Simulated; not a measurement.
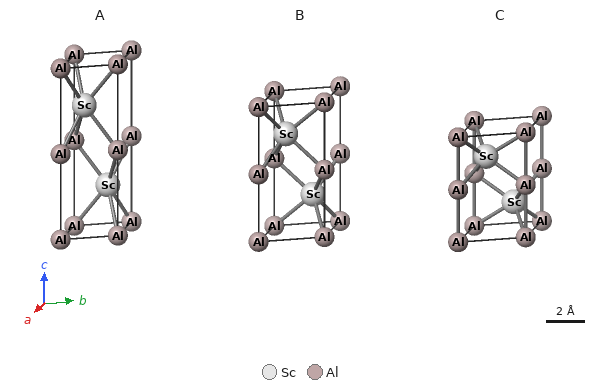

3 geometries from one relaxation of crystalline ScAl (a generated structure, set up in P6_3/mmc) (coarse preliminary run), in shuffled order. A ball-and-stick model of the cell of the calculation, seen slightly off an axis.

Method: DFT PBE, scalar-relativistic, plane waves, PAW. (plane-wave cutoff 420 eV; k-point mesh 6 × 6 × 4; occupations gaussian; smearing width 0.1 eV; no spin polarisation; cell and atoms relaxed; force threshold 0.04 eV/Å; at most 70 steps)

Order the frames from highest to lowest energy.

Answer. C, B, A. They are steps 0, 6, 20, at +542 meV per atom, +186 meV per atom relative to the last. The atoms keep their places relative to the cell (all moves are under 0.005 Å). The drawn cell changes as follows: a = b 3.758 → 3.183 Å (−15.3 %), c 5.755 → 9.393 Å (+63.2 %); the volume changes by +17.1 %. Near-neighbour distances that change, for instance: Al–Al 2.877 → 4.696 Å, Sc–Sc 3.758 → 3.183 Å, Al–Sc 2.603 → 2.982 Å. Bond angles that change, for instance: Al–Sc–Al 67.1° → 103.9°, Sc–Al–Sc 87.6° → 115.5°, Sc–Al–Sc 92.4° → 64.5°. The space group stays P6_3/mmc (No. 194). After 17 accepted moves (20 points after the start) the energy has fallen by 542 meV per atom. All forces vanish by symmetry, so only the cell relaxes. The pressure goes from 22.69 to 0.01 GPa. At 3 points the geometry stayed and the basis and grid were re-selected for the new cell (energy shift of 48.6 meV per atom at most each time). The run took 59 s on 1 thread of Intel(R) Xeon(R) Platinum 8259CL CPU @ 2.50GHz (Skylake/Cascade Lake), with other jobs on the host, peak memory 0.42 GiB.
